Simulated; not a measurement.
# Cl-GaAs-Cl chair monolayer: gap against applied field, fitted and tested on a withheld row

System: Cl-GaAs-Cl chair monolayer, 2 Cl, 1 As and 1 Ga in the cell. Cell as run: a = 4.117, b = 4.117, c = 23.080 Å, angles 90.0, 90.0, 120.0°, 4 atoms. From the study “Cl-GaAs-Cl chair monolayer in a perpendicular field”.

Method: plane-wave DFT, PBE-D3(BJ), built-in PAW; response to a field along the normal, atoms held. Semilocal functionals give gaps that are too small, and excitons are not included. The field series itself is without spin-orbit coupling.

The smaller of the gaps on the path and on the k-mesh, counted as 0 under 0.03 eV.

The table, with one value held back:

| applied field (V/Å) | gap (eV) |
| --- | --- |
| -0.25 | 0.9318 |
| -0.03 | 0.9402 |
| 0 | 0.9412 |
| 0.03 | 0.9421 |
| 0.15 | ? |
| 0.25 | 0.9477 |

Q: Fit the rows given and predict the gap at applied field = 0.15 V/Å.

**Law.** A field shifts band edges to first order where they sit on different layers and to second order through mixing, so the gap is fitted as a parabola in the field. In symbols, E_g = c0 + c1 F + c2 F², with gap in eV.

**Fit.** Least squares on 5 rows gives c0 = 0.94118, c1 = 0.031798 and c2 = -0.02289.

| applied field (V/Å) | computed | fit | computed − fit |
| --- | --- | --- | --- |
| -0.25 | 0.9318 | 0.93180 | 0.00000 |
| -0.03 | 0.9402 | 0.94021 | -0.00001 |
| 0 | 0.9412 | 0.94118 | 0.00002 |
| 0.03 | 0.9421 | 0.94211 | -0.00001 |
| 0.25 | 0.9477 | 0.94770 | 0.00000 |

The linear term is 0.0318 eV per V/Å and the quadratic one -0.0229 eV per (V/Å)².

**Prediction.** At applied field = 0.15 V/Å the law predicts 0.94543 eV. The computed value is 0.9454 eV, within one unit of its last digit of the prediction. The row lies between fitted rows, so this is an interpolation. The miss is of the size of the rounding of the printed values.

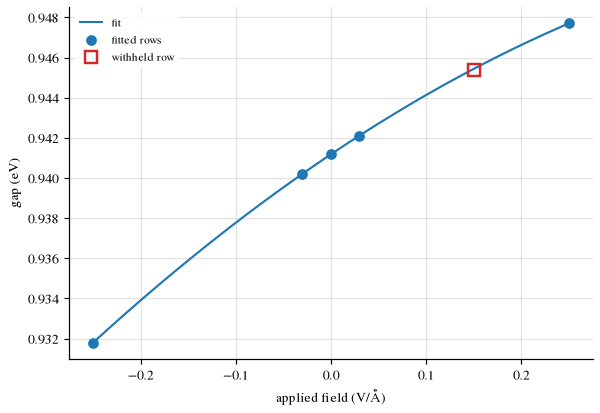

The rows, the fitted law and the withheld row.

Wall times in the study that this comes from, which may hold more runs than are used here (PBE-D3(BJ), GaAsCl2, 4 atoms, k-mesh 12×12×1, cutoff 420 eV):

| run | hardware | runs | wall time |
| --- | --- | --- | --- |
| SCF, bands and DOS | 2 threads of Arm Neoverse N1, shared host | 2 | 97 s to 2 min each |
| SCF and bands | 2 threads of Arm Neoverse N1, overloaded host | 4 | 74 to 89 s each |

[Hosts, paths, dates, database ids (printed as entryN), source tags and the programs' standing remarks are cut or masked in the printed files.]

[Maps of the electrostatic potential energy from the program leave out the sawtooth potential of an applied field or a dipole correction, so their vacuum need not be flat; planar profiles and work functions include it.]
